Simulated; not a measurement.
# BH$_{3}$OSSi: what the fields show

Input file:

```
crystal:
  periodic: [false, false, false]
  atoms:
    - { symbol: O, position_ang: [-1.02892, 1.47042, -0.97836] }
    - { symbol: B, position_ang: [-0.50242, 0.36128, -0.46821] }
    - { symbol: Si, position_ang: [0.71058, -0.59494, 0.66879] }
    - { symbol: S, position_ang: [-0.83386, -1.363, -0.76077] }
    - { symbol: H, position_ang: [-0.72283, 2.33248, -0.69887] }
    - { symbol: H, position_ang: [0.37214, -1.09544, 1.99513] }
    - { symbol: H, position_ang: [2.00531, -1.1108, 0.24229] }
basis:
  gaussian: { orbitals: cc-pVDZ }
hamiltonian:
  xc: { name: BHLYP }
  dispersion: d4
relax:
  f_tol: 0.02
  max_steps: 50
output:
  orbitals: {}
```

Run with:

```sh
dft run input.yaml --threads 1 --pin off --max-ram 2048MiB --backend cpu --events-out ev --progress --plain --runs-dir out
```

The fields are those of the relaxed geometry.

Method: RKS BHLYP-D4/cc-pVDZ.

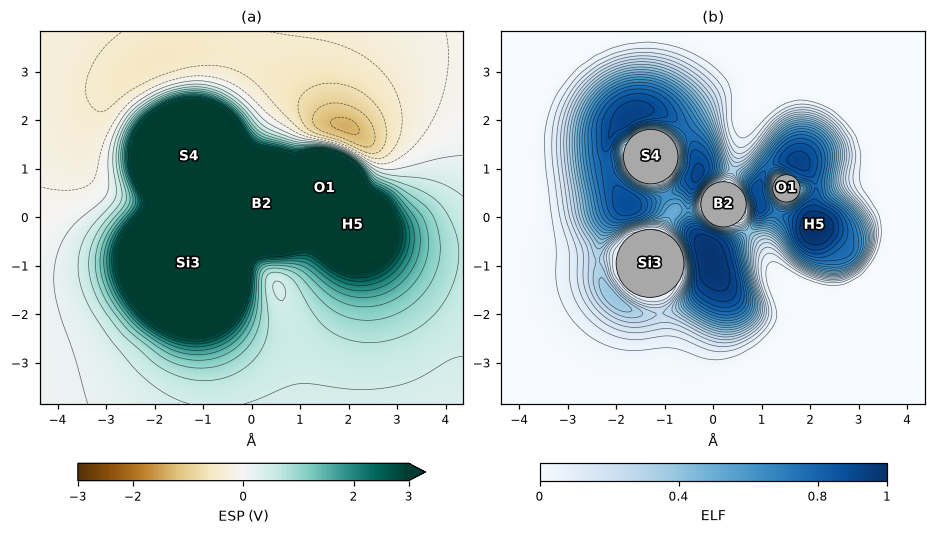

Figure 1. (a) electrostatic potential; (b) ELF on the plane of atoms O1, B2 and S4. Grey discs cover the atomic cores in the ELF map.

> Interpret the plot.

Atoms in the plane: O, B, Si, S and H. B–O (1.34 Å): the ELF peaks at about 0.90 between the atoms; a polar covalent bond. B–S (1.80 Å): the ELF peaks at about 0.90 between the atoms, as expected for a covalent bond. Si–B (1.95 Å): the ELF peaks at about 0.90 between the atoms (a covalent bond). Si–S (2.20 Å): the ELF peaks at about 0.75 between the atoms, as expected for localised, covalent bonding. O–H (0.96 Å): the ELF climbs to about 1 towards the hydrogen, as it does in any bond to H (a covalent bond by its length). The ELF also peaks beside O1 and S4, away from the bonds: lone-pair regions. In this plane, outside the dense part of the molecule, the potential is most negative (−1.4 V) near O1.

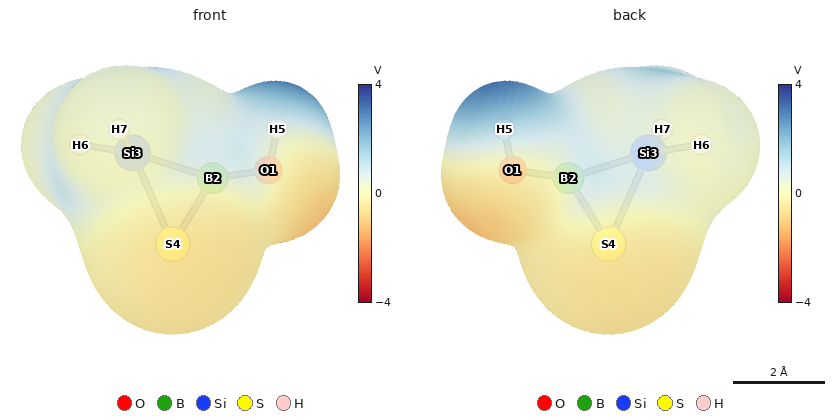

Figure 2. The molecular electrostatic potential painted on the density surface at 0.002 e/bohr³, seen from the front and from behind; red is negative and blue positive.

> Describe the electrostatic potential map.

The most negative region (about −1.2 V) lies over O1, the most positive (about +3.1 V) over H5. O1 is a likely acceptor of a hydrogen bond.

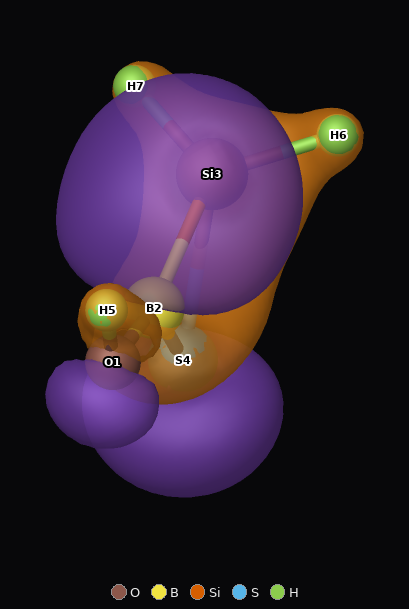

Figure 3. The HOMO at ±0.1 Å⁻³ᐟ² (orange and purple are the two phases), seen at an oblique angle.

> Where does this orbital lie, and at what energy?

By Hirshfeld shares it lies mainly on Si3 (about 35 %), S4 (about 30 %), B2 (about 25 %) and O1 (about 5 %). Its energy is −7.96 eV.

Run time: the BHLYP-D4/cc-pVDZ relaxation behind this (7 atoms in its input) took 27 s (wall time) on one thread of Intel Xeon at 2.7 GHz, with a peak memory of 0.17 GiB. The host was shared, and the program was a development build.
